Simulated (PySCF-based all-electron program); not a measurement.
```xyz
9
charge 0, multiplicity 1
Ni    0.0000    0.0000    0.0000
C     1.0438    1.0438    1.0438
C    -1.0438   -1.0438    1.0438
C    -1.0438    1.0438   -1.0438
C     1.0438   -1.0438   -1.0438
O     1.7072    1.7072    1.7072
O    -1.7072   -1.7072    1.7072
O    -1.7072    1.7072   -1.7072
O     1.7072   -1.7072   -1.7072
```

Geometry: a fixed input geometry, not necessarily a minimum.

Work out the structure from the coordinates.

It has 9 atoms: 4 carbon, 1 nickel and 4 oxygen (C₄NiO₄). Coordination: 1 Ni tetrahedral; 4 C linear.

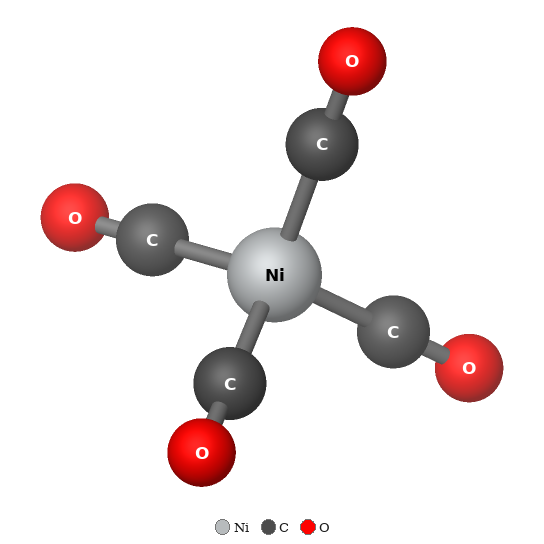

Simulated data, not a measurement (program: PySCF-based all-electron program).
